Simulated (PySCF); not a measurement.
Excited-state calculation of SiNH5

The run: excited-state calculation of SiNH5, SMILES N[SiH3]. Method and program: TDDFT PBE0/def2-SVPD, vertical, gas phase, core orbitals frozen in the response (PySCF 2.14.0).

The geometry comes from this level: GFN2-xTB, MD frame at 250 fs, 600 K. It belongs to a series of runs on one base structure; here: MD frame at 250 fs, 600 K.

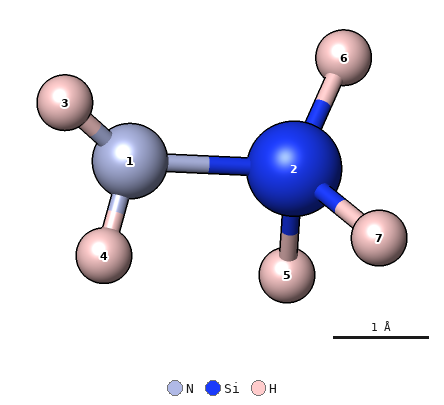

Fig. 1: The structure as given in the input (ball-and-stick view, seen at a tilt; atoms are numbered from 1 in the order of the input).

## Results in brief

```csv
quantity,value
outcome,converged
total energy,−346.925982 hartree
HOMO,−7.14 eV
LUMO,0.07 eV
dipole moment,1.20 D
mean polarisability,39.87 a.u.
lowest excitation,5.74 eV
hardware,"1 CPU thread, shared host"
wall time,9.1 s
peak memory,0.36 GiB
```

## The input
```
{"job": {"kind": "uv", "xc": "PBE0", "basis": "def2-SVPD", "nstates": 5, "ntriplets": 0}, "charge": 0, "multiplicity": 1}
N      0.053600    -0.522900     1.088700
Si    -1.587600    -0.460200     0.398900
H      0.553800    -0.786600     1.947700
H      0.560000     0.253400     0.613700
H     -1.210500    -0.318200    -1.054900
H     -2.358000    -1.722100     0.483800
H     -2.304300     0.873800     0.511900
```

The first line tells a small driver script what to run in PySCF; the rest is the geometry in Å.

Launched with:
```bash
OMP_NUM_THREADS=1 python <driver script> task.json out
```

## Log
```
coarse grid: 5792 points
cycle   1  E = -346.8583388791  dE = -1.706e-01  |g| = 3.585e-01  |ddm| = 2.618e+00
cycle   2  E = -346.8245419848  dE =  3.380e-02  |g| = 5.245e-01  |ddm| = 8.595e-01
cycle   3  E = -346.8877202434  dE = -6.318e-02  |g| = 3.193e-02  |ddm| = 4.630e-01
cycle   4  E = -346.8880236042  dE = -3.034e-04  |g| = 5.110e-03  |ddm| = 5.632e-02
cycle   5  E = -346.8880323778  dE = -8.774e-06  |g| = 9.364e-04  |ddm| = 1.240e-02
final grid: 49784 points
cycle   6  E = -346.9259770098  dE = -6.033e-06  |g| = 4.557e-03  |ddm| = 1.764e-02
cycle   7  E = -346.9259710708  dE =  5.939e-06  |g| = 6.907e-03  |ddm| = 9.280e-03
cycle   8  E = -346.9259816506  dE = -1.058e-05  |g| = 1.840e-04  |ddm| = 5.764e-03
cycle   9  E = -346.9259816623  dE = -1.172e-08  |g| = 4.195e-05  |ddm| = 3.715e-04
cycle  10  E = -346.9259816628  dE = -5.268e-10  |g| = 1.005e-05  |ddm| = 7.140e-05
```

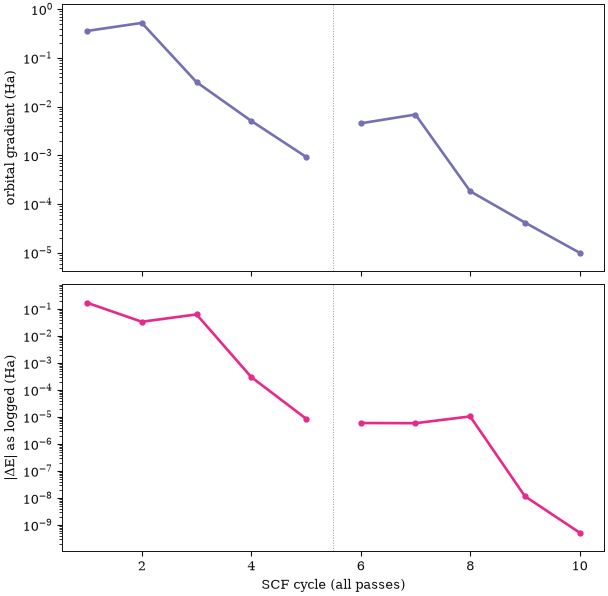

Fig. 2: Convergence of the self-consistent field: orbital gradient and size of the energy change against the SCF cycle. The dotted line marks the change from a coarse to the final integration grid. The first 5 cycles use a coarse grid, the final grid takes over at cycle 6, and the field converges after 10 cycles in all.

```
converged SCF energy = -346.9259816628

Static polarisability (au): isotropic 39.871, principal 37.501 38.596 43.514

Singlet excitations
state   eV       nm        f      main configurations
  1   5.7373    216.1   0.01876   H->L 0.99
  2   6.5686    188.8   0.01445   H->L+1 0.95
  3   6.9843    177.5   0.01544   H->L+2 0.95
  4   7.7083    160.8   0.03819   H->L+3 0.88
  5   7.9117    156.7   0.01571   H->L+4 0.79, H-1->L 0.15
```

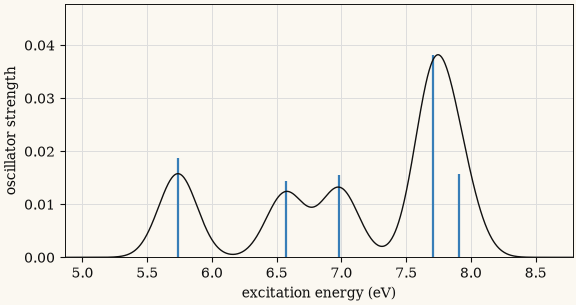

Fig. 3: Computed excitations as sticks (degenerate states added up, dark ones marked on the axis), with a Gaussian envelope of 0.35 eV full width at half maximum, scaled to the tallest. Of the 5 states the lowest lies at 5.74 eV (f = 0.019); the strongest line is at 7.71 eV, or 161 nm (f = 0.038).

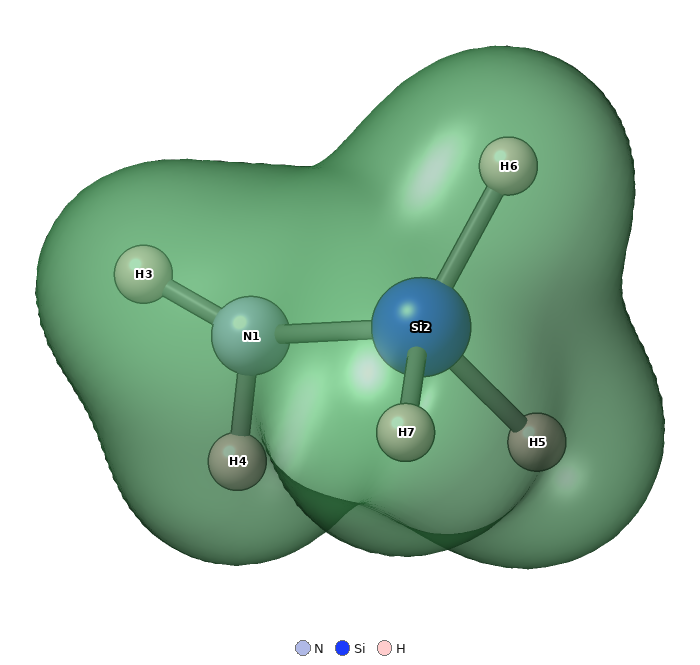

Fig. 4: Isosurface of the total electron density at 0.05 e/Å³ (green), seen at a tilt. At this value the surface is in one piece. On the grid the lowest density along these lines, outside the cores, is 0.77 e/Å³ (Si–N, 1.78 Å), 2.1 e/Å³ (N–H, 1.03 Å) and 0.78 e/Å³ (Si–H, 1.48 Å).

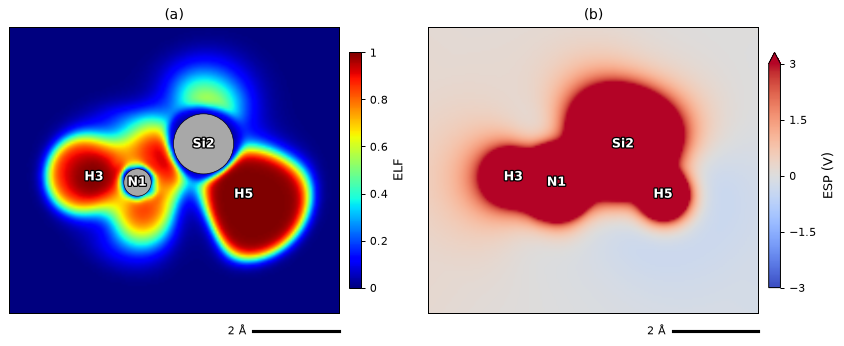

Fig. 5: (a) ELF; (b) electrostatic potential on the plane of atoms N1, Si2 and H5. Grey discs, where drawn, cover atomic cores. The section cuts through N, Si and H sites. Si–N (1.78 Å): the ELF peaks at about 0.90 between the atoms (a shared but strongly polarised pair). N–H (1.03 Å): the ELF climbs to about 1 towards the hydrogen, as it does in any bond to H; a covalent bond by its length. Si–H (1.51 Å): the ELF climbs to about 1 towards the hydrogen.

Hardware: one thread of AMD EPYC. The machine was shared with other jobs.
